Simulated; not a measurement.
**RuRh: a trial structure relaxed**

Aim: relax a trial structure of RuRh and see where it ends.

Computed with an electronic-structure code (DFT PBE, scalar-relativistic, plane waves, PAW, unless a step's input says otherwise).

## Step 1: The starting structure

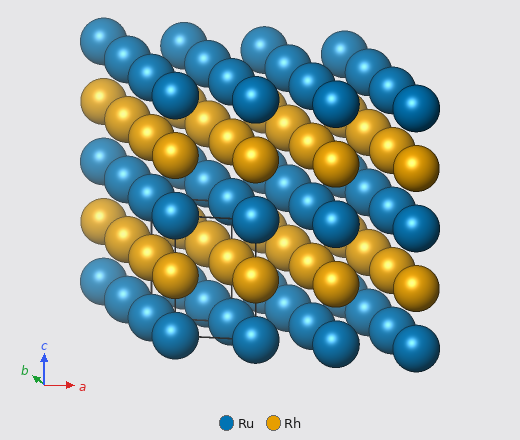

The starting structure, seen slightly off an axis (ruthenium blue, rhodium amber). 3×3×2 cells are drawn. Atoms on the faces are drawn again on the opposite ones.

As a file:

```xyz
2
Lattice="2.7267 0.0000 0.0000 -1.3634 2.3614 0.0000 0.0000 0.0000 4.0758" Properties=species:S:1:pos:R:3 pbc="T T T"
Ru    0.0000    0.0000    0.0000
Rh    0.0000    0.0000    2.0379
```

A structure generator made this guess: random cell by space group and Wyckoff sites (P6/mmm, No. 191). Its size is a rough estimate.

## Step 2: A first look at the guess

The input, input.yaml:

```yaml
crystal:
  lattice:
    - [2.72673521, 0.0, 0.0]
    - [-1.36336761, 2.36142196, 0.0]
    - [0.0, 0.0, 4.07580365]
  atoms:
    - { symbol: Ru, position: [0.0, 0.0, 0.0] }
    - { symbol: Rh, position: [0.0, 0.0, 0.5] }
basis:
  ecutwfc: 420
kpoints:
  mp_grid: { grid: [6, 6, 4] }
hamiltonian:
  xc: pbe
scf:
  occupations: { method: gaussian, width: 0.1 }
  lower_state_search: "off"
output:
  forces: true
  stress: true
  eigenvalues: true
```

Command:

```
$ dft run input.yaml --threads 1 --pin off --max-ram 2560MiB --backend cpu --events-out ev --progress --plain --runs-dir out
```

The program printed, shortened:

```text
[...]
SCF converged after 6 iterations
Free energy (F): -12277.536722 eV
[...]
E sigma→0 (E₀):  -12277.530826 eV
Entropy (-TS):   -0.011791 eV (-5.896 meV/atom)
Fermi energy:    24.844564 eV
[...]
--- Forces (eV/Å), atoms counted from 1 ---
  atom   1  Ru     0.00000000     0.00000000     0.00000000
  atom   2  Rh     0.00000000     0.00000000     0.00000000
[...]
--- Stress (GPa, compression-positive) ---
       20.948161       0.000000       0.000000
        0.000000      20.948161       0.000000
        0.000000       0.000000     222.189066
  P = ⅓ Tr σ = 88.0285 GPa (880.285 kbar)
--- Band table (eV; the first three rows and the last of 21) ---
  k-point 0: bands = ["-54.9880", "-48.7736", "-24.8879", "-22.2521", "-22.2521", "-18.4545", "-18.1475", "-18.1475", "15.7651", "16.3636", "19.5227", "19.5227", "20.8138", "20.8138", "21.1217", "22.9826", "22.9826", "25.8232", "27.1726", "27.1726", "37.7653"]
[...]
```

Run time: 0.95 s. Hardware: 1 thread of Intel Xeon Platinum 8223CL at 3.00GHz (Skylake/Cascade Lake), shared host; peak memory 0.33 GiB.

From the probe: pressure 88.0 GPa, largest force 0.00 eV/Å, gap on this mesh none (metal). A guess like this is first relaxed loosely on the coarse mesh.

## Step 3: Rough relaxation on the coarse mesh

Changes to input.yaml since step 2:

```diff
@@ -21 +21,6 @@
   eigenvalues: true
+relax:
+  adjacent_minimum: "off"
+  f_tol: 0.04
+  max_steps: 70
+  cell: { stress_tol: 0.4 }
```

Command:

```
$ dft run input.yaml --threads 1 --pin off --max-ram 2560MiB --backend cpu --events-out ev --progress --plain --runs-dir out
```

The program printed:

```text
Warning: RAYON_NUM_THREADS=1 ignored (pool sized by the plan → 1); use --threads N
Engine: dft, x86_64-unknown-linux-gnu
Pseudopotentials: kind: paw
Pseudopotential: Ru, paw, valence charge 16, recommended cutoff 420 eV (normal), Ru.paw
Pseudopotential: Rh, paw, valence charge 17, recommended cutoff 420 eV (normal), Rh.paw
Functional definition: PBE
  parameter kappa = 0.804
  parameter beta = 0.06672455060314922
  exchange = pbe_x(kappa = kappa, mu = beta*pi^2/3)
  correlation = pbe_c(beta = beta)
Crystal: 2 atoms, lattice volume = 26.244 Å³
Basis set: ecut = 420 eV, 523 PW (Γ), exchange–correlation on 40×40×60 points (8 copies of the dense FFT grid, shifted against one another)
Bands: 21, of which v1, the nominal top of the filled ones, is band 17 counted from 1 (16 counted from 0)
Symmetry: 24 space group operations
Space group: P6/mmm (ITA 191), of the structure as read, at distance tolerance 3.0e-5 Å
k-points: 21 of 144
Non-local potential: Ru, projectors of the file, l = 0: 3, l = 1: 2, l = 2: 2, l = 3: 1
Non-local potential: Rh, projectors of the file, l = 0: 3, l = 1: 2, l = 2: 2, l = 3: 1
PAW form: soft (Blöchl's): semilocal exchange-correlation on the pseudo side does not see the compensation charge
PAW one-centre angular grid: Ru, 590 points (default); XC on 64 Gauss nodes
PAW one-centre angular grid: Rh, 590 points (default); XC on 64 Gauss nodes
Initial density: superposition of atomic densities (neutral atoms: chi_scale 0, normalization atom), corrected by the library's trained network
Initial wavefunctions: pseudopotential atomic-orbital guess
Functional: x = pbe(κ = 0.804, μ = 0.2195149727645171), c = pbe(β = 0.06672455060314922)
SCF iter   1: F=—  HF=-12277.579099 eV  |F-HF|=—  |Δ(HF+E_count)|=         —  Δρ=2.86e-2  dr2=1.16e-1  ethr=1.77e-3  ⟨swp⟩=5.2  Hψ=1893  notcnv=0
preconditioner: auto → none  [insulator: Δε(μ)=0.201 eV  Ē_g=8.575 eV  σ=0.100 eV  W_gap=0.80  n_scr=8 (ndim 8)  ℏωp=29.9 eV  f_vac=0.000  D(μ)=1.79/eV (n_scr^D=22)  ε∞_Penn≈13.1]
SCF iter   2: F=—  HF=-12277.538391 eV  |F-HF|=—  |Δ(HF+E_count)|=   4.07e-2  Δρ=8.34e-3  dr2=5.95e-3  ethr=3.50e-4  ⟨swp⟩=2.6  Hψ=945  notcnv=0  defer=8
SCF iter   3: F=—  HF=-12277.536718 eV  |F-HF|=—  |Δ(HF+E_count)|=   1.67e-3  Δρ=2.61e-3  dr2=5.42e-4  ethr=1.80e-5  ⟨swp⟩=2.3  Hψ=689  notcnv=0  defer=8
SCF iter   4: F=—  HF=-12277.536653 eV  |F-HF|=—  |Δ(HF+E_count)|=   6.57e-5  Δρ=3.34e-4  dr2=1.15e-5  ethr=1.64e-6  ⟨swp⟩=2.3  Hψ=726  notcnv=0  defer=8
SCF iter   5: F=—  HF=-12277.536721 eV  |F-HF|=—  |Δ(HF+E_count)|=   6.85e-5  Δρ=6.26e-5  dr2=2.10e-7  ethr=3.49e-8  ⟨swp⟩=2.0  Hψ=768  notcnv=0  defer=8
SCF iter   6: F=-12277.536722 eV  HF=-12277.536722 eV  |F-HF|=9.67e-9  |Δ(HF+E_count)|=   2.44e-7  Δρ=1.32e-5  dr2=8.77e-9  ethr=3.03e-10  ⟨swp⟩=5.9  Hψ=1969  notcnv=0
SCF 1 converged in 6 iterations: F = -12277.536722 eV  dr2 = 8.77e-9
relax step   1: F+E_penalty+E_count = -12277.53672152 eV  Δ(F+E_penalty+E_count) = +0.000e0 eV  max|allowed force component| = 2.517e-32 eV/Å  Δτ_max = 0.0000 Å  P = +88.028 GPa  Ω = 26.244 Å³  (6 SCF iters, dr2 threshold 1.00e-7 eV, accepted)
Crystal: 2 atoms, lattice volume = 27.817 Å³
Basis set: ecut = 420 eV, 537 PW (Γ), exchange–correlation on 40×40×60 points (8 copies of the dense FFT grid, shifted against one another)
Initial density: handed on by an earlier stage of this run
Initial wavefunctions: those handed on with the density
iter 1 solved again at ethr=1.85e-4 eV; its pass at ethr=3.10e-3 eV (dr2=6.10e-2 eV) is discarded
SCF iter   1: F=—  HF=-12278.936397 eV  |F-HF|=—  |Δ(HF+E_count)|=         —  Δρ=2.44e-2  dr2=5.86e-2  ethr=1.85e-4  ⟨swp⟩=1.1  Hψ=2412  notcnv=0
preconditioner: auto → none  [metal: Δε(μ)=0.060 eV  Ē_g=7.903 eV  σ=0.100 eV  W_gap=0.32  n_scr=8 (ndim 8)  ℏωp=29.0 eV  f_vac=0.000  D(μ)=3.24/eV (n_scr^D=42)]
SCF iter   2: F=—  HF=-12278.918980 eV  |F-HF|=—  |Δ(HF+E_count)|=   1.74e-2  Δρ=4.46e-3  dr2=6.52e-3  ethr=1.77e-4  ⟨swp⟩=2.9  Hψ=856  notcnv=0
SCF iter   3: F=—  HF=-12278.918740 eV  |F-HF|=—  |Δ(HF+E_count)|=   2.40e-4  Δρ=2.09e-3  dr2=1.42e-3  ethr=1.97e-5  ⟨swp⟩=1.0  Hψ=441  notcnv=0
SCF iter   4: F=—  HF=-12278.918687 eV  |F-HF|=—  |Δ(HF+E_count)|=   5.30e-5  Δρ=2.56e-4  dr2=2.42e-5  ethr=4.29e-6  ⟨swp⟩=1.0  Hψ=442  notcnv=0
SCF iter   5: F=—  HF=-12278.918748 eV  |F-HF|=—  |Δ(HF+E_count)|=   6.07e-5  Δρ=4.23e-5  dr2=2.71e-7  ethr=7.32e-8  ⟨swp⟩=1.8  Hψ=554  notcnv=0
SCF iter   6: F=-12278.918748 eV  HF=-12278.918748 eV  |F-HF|=1.56e-8  |Δ(HF+E_count)|=  2.80e-10  Δρ=1.10e-5  dr2=2.49e-8  ethr=6.06e-10  ⟨swp⟩=4.9  Hψ=1869  notcnv=0
SCF 2 converged in 6 iterations: F = -12278.918748 eV  dr2 = 2.49e-8
relax step   2: F+E_penalty+E_count = -12278.91874757 eV  Δ(F+E_penalty+E_count) = -1.382e0 eV  max|allowed force component| = 1.984e-31 eV/Å  Δτ_max = 0.0000 Å  P = +46.354 GPa  Ω = 27.817 Å³  energy of the carried Pulay correction = -1.957e-3 eV  (6 SCF iters, dr2 threshold 2.00e-7 eV, accepted)
Crystal: 2 atoms, lattice volume = 28.988 Å³
Basis set: ecut = 420 eV, 573 PW (Γ), exchange–correlation on 40×40×60 points (8 copies of the dense FFT grid, shifted against one another)
iter 1 solved again at ethr=7.20e-5 eV; its pass at ethr=3.10e-3 eV (dr2=2.38e-2 eV) is discarded
SCF iter   1: F=—  HF=-12279.662999 eV  |F-HF|=—  |Δ(HF+E_count)|=         —  Δρ=1.34e-2  dr2=2.25e-2  ethr=7.20e-5  ⟨swp⟩=2.0  Hψ=2621  notcnv=0
preconditioner: auto → none  [metal: Δε(μ)=0.062 eV  Ē_g=7.301 eV  σ=0.100 eV  W_gap=0.32  n_scr=8 (ndim 8)  ℏωp=28.4 eV  f_vac=0.000  D(μ)=2.62/eV (n_scr^D=34)]
SCF iter   2: F=—  HF=-12279.656346 eV  |F-HF|=—  |Δ(HF+E_count)|=   6.65e-3  Δρ=3.55e-3  dr2=1.35e-3  ethr=6.82e-5  ⟨swp⟩=2.5  Hψ=753  notcnv=0
SCF iter   3: F=—  HF=-12279.656209 eV  |F-HF|=—  |Δ(HF+E_count)|=   1.36e-4  Δρ=8.14e-4  dr2=1.17e-4  ethr=4.09e-6  ⟨swp⟩=1.0  Hψ=441  notcnv=0
SCF iter   4: F=—  HF=-12279.656228 eV  |F-HF|=—  |Δ(HF+E_count)|=   1.86e-5  Δρ=1.49e-4  dr2=3.11e-6  ethr=3.54e-7  ⟨swp⟩=1.9  Hψ=696  notcnv=0
iter 5 did not close the SCF: its close was put off for the readings that it lacked (scf_convergence_deferred on its scf_iter line)
SCF iter   5: F=-12279.656229 eV  HF=-12279.656229 eV  |F-HF|=1.52e-8  |Δ(HF+E_count)|=   1.45e-6  Δρ=2.02e-5  dr2=4.36e-8  ethr=9.44e-9  ⟨swp⟩=2.3  Hψ=744  notcnv=0
SCF iter   6: F=-12279.656229 eV  HF=-12279.656229 eV  |F-HF|=3.30e-9  |Δ(HF+E_count)|=   1.52e-9  Δρ=5.37e-6  dr2=5.58e-9  ethr=1.32e-10  ⟨swp⟩=2.5  Hψ=1551  notcnv=0
SCF 3 converged in 6 iterations: F = -12279.656229 eV  dr2 = 5.58e-9
relax step   3: F+E_penalty+E_count = -12279.65622928 eV  Δ(F+E_penalty+E_count) = -7.375e-1 eV  max|allowed force component| = 3.903e-32 eV/Å  Δτ_max = 0.0000 Å  P = +21.466 GPa  Ω = 28.988 Å³  energy of the carried Pulay correction = -3.600e-3 eV  (6 SCF iters, dr2 threshold 2.00e-7 eV, accepted)
[... from here on, the SCF cycles and remarks between the steps are left out ...]
relax step   4: F+E_penalty+E_count = -12279.96246150 eV  Δ(F+E_penalty+E_count) = -3.062e-1 eV  max|allowed force component| = 1.849e-32 eV/Å  Δτ_max = 0.0000 Å  P = +5.063 GPa  Ω = 30.135 Å³  energy of the carried Pulay correction = -5.220e-3 eV  (6 SCF iters, dr2 threshold 2.00e-7 eV, accepted)
relax step   5: F+E_penalty+E_count = -12280.07322214 eV  Δ(F+E_penalty+E_count) = -1.108e-1 eV  max|allowed force component| = 3.287e-32 eV/Å  Δτ_max = 0.0000 Å  P = -1.939 GPa  Ω = 30.448 Å³  energy of the carried Pulay correction = -6.290e-3 eV  (6 SCF iters, dr2 threshold 2.00e-7 eV, accepted)
relax step   6: F+E_penalty+E_count = -12280.01805706 eV  Δ(F+E_penalty+E_count) = +5.517e-2 eV  max|allowed force component| = 9.861e-32 eV/Å  Δτ_max = 0.0000 Å  P = +10.734 GPa  Ω = 28.817 Å³  energy of the carried Pulay correction = -5.725e-3 eV  (7 SCF iters, dr2 threshold 2.00e-7 eV, rejected (line search))
relax step   7: F+E_penalty+E_count = -12280.08970032 eV  Δ(F+E_penalty+E_count) = -1.648e-2 eV  max|allowed force component| = 6.574e-32 eV/Å  Δτ_max = 0.0000 Å  P = -0.788 GPa  Ω = 30.168 Å³  energy of the carried Pulay correction = -6.309e-3 eV  (8 SCF iters, accepted)
relax step   8: F+E_penalty+E_count = -12280.09221650 eV  Δ(F+E_penalty+E_count) = -2.516e-3 eV  max|allowed force component| = 4.109e-32 eV/Å  Δτ_max = 0.0000 Å  P = -0.584 GPa  Ω = 30.071 Å³  energy of the carried Pulay correction = -6.388e-3 eV  (6 SCF iters, dr2 threshold 2.00e-7 eV, accepted)
relax step   9: F+E_penalty+E_count = -12280.09245313 eV  Δ(F+E_penalty+E_count) = -2.366e-4 eV  max|allowed force component| = 9.450e-32 eV/Å  Δτ_max = 0.0000 Å  P = -0.001 GPa  Ω = 30.013 Å³  energy of the carried Pulay correction = -6.317e-3 eV  (6 SCF iters, dr2 threshold 2.00e-7 eV, accepted)
relax step  10: F+E_penalty+E_count = -12280.15494942 eV  Δ(F+E_penalty+E_count) = -6.250e-2 eV  max|allowed force component| = 2.465e-32 eV/Å  Δτ_max = 0.0000 Å  P = +3.094 GPa  Ω = 30.013 Å³  stress off target by 8.14e0 GPa  SCF on the basis re-selected at this cell (its energy is not comparable with the rows above)  (7 SCF iters)
relax step  11: F+E_penalty+E_count = -12280.16694099 eV  Δ(F+E_penalty+E_count) = -1.199e-2 eV  max|allowed force component| = 3.492e-32 eV/Å  Δτ_max = 0.0000 Å  P = +1.184 GPa  Ω = 30.251 Å³  energy of the carried Pulay correction = -1.591e-4 eV  (6 SCF iters, dr2 threshold 2.00e-7 eV, accepted)
relax step  12: F+E_penalty+E_count = -12280.16834626 eV  Δ(F+E_penalty+E_count) = -1.405e-3 eV  max|allowed force component| = 1.643e-32 eV/Å  Δτ_max = 0.0000 Å  P = +0.021 GPa  Ω = 30.411 Å³  energy of the carried Pulay correction = -2.645e-4 eV  (6 SCF iters, dr2 threshold 2.00e-7 eV, accepted)
iter 1 solved again at ethr=2.16e-8 eV; its pass at ethr=3.10e-3 eV (dr2=7.12e-6 eV) is discarded
SCF iter   1: F=—  HF=-12280.168475 eV  |F-HF|=—  |Δ(HF+E_count)|=         —  Δρ=2.40e-4  dr2=5.07e-7  ethr=2.16e-8  ⟨swp⟩=3.0  Hψ=3115  notcnv=0
preconditioner: auto → Kerker (q_TF=auto, 2.766 Å⁻¹)  [metal: Δε(μ)=0.042 eV  Ē_g=6.628 eV  σ=0.100 eV  W_gap=0.23  n_scr=10 (ndim 8)  ℏωp=27.8 eV  f_vac=0.000  D(μ)=4.63/eV (n_scr^D=68)]
SCF iter   2: F=—  HF=-12280.168538 eV  |F-HF|=—  |Δ(HF+E_count)|=   6.29e-5  Δρ=1.22e-4  dr2=1.43e-7  ethr=1.54e-9  ⟨swp⟩=1.0  Hψ=441  notcnv=0
iter 3 did not close the SCF: its close was put off for the readings that it lacked (scf_convergence_deferred on its scf_iter line)
SCF iter   3: F=-12280.168551 eV  HF=-12280.168551 eV  |F-HF|=4.34e-8  |Δ(HF+E_count)|=   1.25e-5  Δρ=7.50e-6  dr2=1.05e-9  ethr=4.32e-10  ⟨swp⟩=1.0  Hψ=441  notcnv=0
iter 4 did not close the SCF: its close was put off for the readings that it lacked (scf_convergence_deferred on its scf_iter line)
SCF iter   4: F=-12280.168551 eV  HF=-12280.168551 eV  |F-HF|=5.46e-12  |Δ(HF+E_count)|=   4.38e-8  Δρ=6.61e-7  dr2=7.96e-11  ethr=3.19e-12  ⟨swp⟩=2.1  Hψ=746  notcnv=0
iter 5 did not close the SCF: its close was put off for the readings that it lacked (scf_convergence_deferred on its scf_iter line)
SCF iter   5: F=-12280.168551 eV  HF=-12280.168551 eV  |F-HF|=3.64e-12  |Δ(HF+E_count)|=  3.46e-11  Δρ=1.50e-7  dr2=9.12e-12  ethr=1.00e-12  ⟨swp⟩=1.0  Hψ=441  notcnv=0
SCF iter   6: F=-12280.168551 eV  HF=-12280.168551 eV  |F-HF|=3.64e-12  |Δ(HF+E_count)|=  3.64e-12  Δρ=4.89e-8  dr2=5.60e-13  ethr=1.00e-12  ⟨swp⟩=2.0  Hψ=1135  notcnv=0
SCF 13 converged in 6 iterations: F = -12280.168551 eV  dr2 = 5.60e-13
relax step  13: F+E_penalty+E_count = -12280.16855069 eV  Δ(F+E_penalty+E_count) = -2.044e-4 eV  max|allowed force component| = 3.287e-32 eV/Å  Δτ_max = 0.0000 Å  P = +0.002 GPa  Ω = 30.411 Å³  stress off target by 1.49e-1 GPa  SCF on the basis re-selected at this cell (its energy is not comparable with the rows above)  (6 SCF iters)
basis re-selected at this cell: Δ(F+E_penalty+E_count) = -2.044e-4 eV, ΔP = -0.019 GPa vs the last step (what re-selecting the basis moved, of the pressure what is left beyond the Pulay correction that the steps carried, after the strain that the cell walked since its last selection, with what the two solves' SCF thresholds leave and, on support functions, any second-order correction that the steps lacked; it is no measure of the basis error at this ecutwfc). This SCF's stress stands 1.49e-1 GPa from its target on what of the cell is left free (relax.cell.stress_tol is 4.00e-1 GPa) and its largest allowed force component is 3.29e-32 eV/Å (relax.f_tol is 4.00e-2 eV/Å): within both
SCF converged after 6 iterations
Free energy (F): -12280.168551 eV
Harris-Foulkes:  -12280.168551 eV  (|F-HF|=3.64e-12)
Internal energy: -12280.145380 eV  (E = F + TS)
E sigma→0 (E₀):  -12280.156965 eV
Entropy (-TS):   -0.023171 eV (-11.585 meV/atom)
Fermi energy:    20.087098 eV
--- Per-component energies (eV) ---
  E_band       = -220.863624
  E_kinetic    = 1087.640743
  E_local      = -3165.663433  (includes V_loc(G=0)·N_el)
  E_nonlocal   = 700.919792
  E_hartree    = 1083.448774
  E_xc         = -410.978436
  E_vxc        = -515.773461  (∫ρ·V_xc dr)
  E_paw        = -7048.988419  (= ΣΔE_a)
  E_vpaw       = -494.885463  (= ΣTr[D̂ρ^β])
  E_aug_tail   = 0.000682  (compensation charges beyond the density's cutoff)
  E_ewald      = -4526.525081
  E_smearing   = -0.023171  (= −TS)
  E_closure    = -0.000000  (closes the sum)
  Σ components = -12280.168551   (vs F -12280.168551, Δ=0.00e0)
--- Forces (eV/Å), atoms counted from 1 ---
  atom   1  Ru     0.00000000     0.00000000     0.00000000
  atom   2  Rh     0.00000000    -0.00000000     0.00000000
  max |Σ_I F_I| component: 6.57e-32 eV/Å
--- Stress (GPa, compression-positive) ---
       -0.072203       0.000000       0.000000
        0.000000      -0.072203       0.000000
        0.000000       0.000000       0.149384
  P = ⅓ Tr σ = 0.0017 GPa (0.017 kbar)
--- Band table (eV; the first three rows and the last of 21) ---
  k-point 0: bands = ["-58.4658", "-52.6406", "-26.3759", "-26.0114", "-26.0114", "-22.6368", "-22.0918", "-22.0918", "12.8735", "14.8392", "15.3692", "17.5267", "17.5267", "18.3132", "18.3132", "19.1360", "19.1360", "19.7558", "21.4590", "21.4590", "27.0127"]
  k-point 1: bands = ["-58.4657", "-52.6410", "-26.3548", "-26.0113", "-26.0113", "-22.6669", "-22.0920", "-22.0920", "13.2812", "14.9876", "15.3221", "17.5671", "17.5671", "18.2655", "18.2655", "18.7235", "19.3805", "19.3805", "21.1226", "21.1226", "28.1081"]
  k-point 2: bands = ["-58.4655", "-52.6413", "-26.3335", "-26.0112", "-26.0112", "-22.6973", "-22.0923", "-22.0923", "14.0923", "14.2347", "16.6534", "16.8670", "17.6140", "17.6140", "18.2115", "18.2115", "19.7792", "19.7792", "20.6342", "20.6342", "30.5094"]
  k-point 20: bands = ["-58.3575", "-52.4797", "-26.4837", "-26.4837", "-26.2262", "-22.7463", "-22.7463", "-22.5429", "16.5958", "16.5958", "16.6002", "16.6002", "18.4278", "18.4278", "18.4969", "18.5694", "18.5694", "19.1053", "28.5090", "28.9576", "29.7511"]
--- Relaxed structure (11 steps of the walk, 10 accepted, 2 SCFs on fresh bases) ---
  F+E_penalty+E_count = -12280.16855069 eV   max|allowed force component| = 3.287e-32 eV/Å   (the final SCF, on the basis selected at the relaxed cell)
  cell:  # Å, volume = 30.4110 Å³
    - [2.6379840009406164, 2.7927918401834188e-9, 0.0]
    - [-1.3189920028889368, 2.284561158195091, 0.0]
    - [0.0, 0.0, 5.046097452489814]
  atoms:
    - { symbol: Ru, position: [-3.6766421201951707e-37, 4.148261955357035e-40, 0.0] }
    - { symbol: Rh, position: [3.6766421201951707e-37, -4.148261955357035e-40, 0.49999999999999994] }
```

It took 12 s on 1 thread of Intel Xeon Platinum 8223CL at 3.00GHz (Skylake/Cascade Lake), shared host; peak memory 0.35 GiB.

Relaxation path:

| step | energy from step 1 (eV/cell) | largest force component (eV/Å) | pressure (GPa) | volume (Å³) |
| --- | --- | --- | --- | --- |
| 1 | 0.0000 | 0.0000 | 88.03 | 26.24 |
| 2 | -1.3820 | 0.0000 | 46.35 | 27.82 |
| 3 | -2.1195 | 0.0000 | 21.47 | 28.99 |
| 4 | -2.4257 | 0.0000 | 5.06 | 30.14 |
| 5 | -2.5365 | 0.0000 | -1.94 | 30.45 |
| 6 | -2.4813 | 0.0000 | 10.73 | 28.82 |
| 7 | -2.5530 | 0.0000 | -0.79 | 30.17 |
| 8 | -2.5555 | 0.0000 | -0.58 | 30.07 |
| 9 | -2.5557 | 0.0000 | 0.00 | 30.01 |
| 10 | -2.6182 | 0.0000 | 3.09 | 30.01 |
| 11 | -2.6302 | 0.0000 | 1.18 | 30.25 |
| 12 | -2.6316 | 0.0000 | 0.02 | 30.41 |
| 13 | -2.6318 | 0.0000 | 0.00 | 30.41 |

Step 1 is the start. Steps 10, 13 each repeat the geometry before them on a plane-wave basis chosen anew, so the energy can jump there without any move. Step 6 was tried and not accepted.

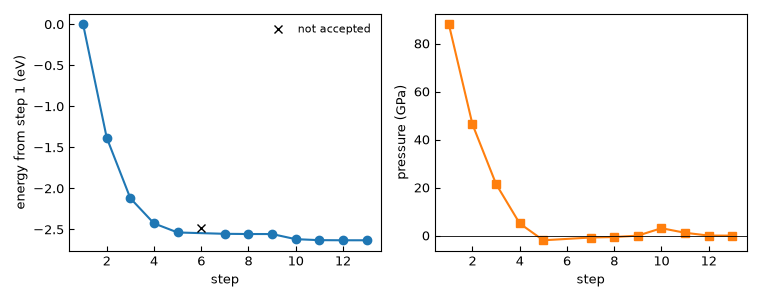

Energy and pressure along the relaxation.

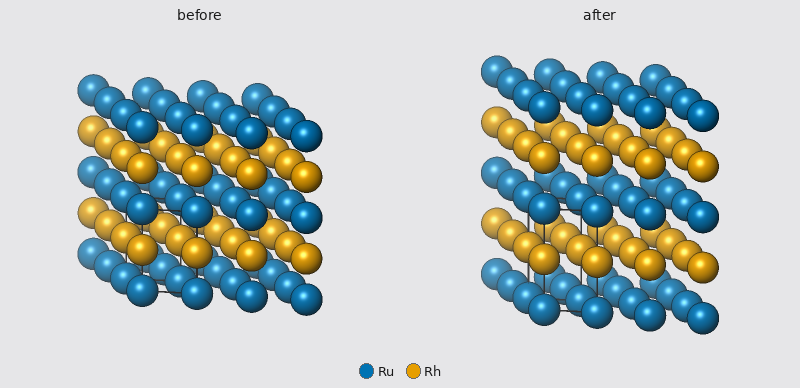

Before and after, at one scale.

|  | before | after | change |
| --- | --- | --- | --- |
| a (Å) | 2.727 | 2.638 | -3.3 % |
| b (Å) | 2.727 | 2.638 | -3.3 % |
| c (Å) | 4.076 | 5.046 | +23.8 % |
| volume (Å³/atom) | 13.12 | 15.21 | +15.9 % |
| shortest distance (Å) | 2.038 | 2.523 | +23.8 % |
| space group (0.01 Å) | P6/mmm | P6/mmm | same |

The run keeps the 24 symmetry operations of the start, so it could not have lowered the symmetry.

[end of part 1 of 2]
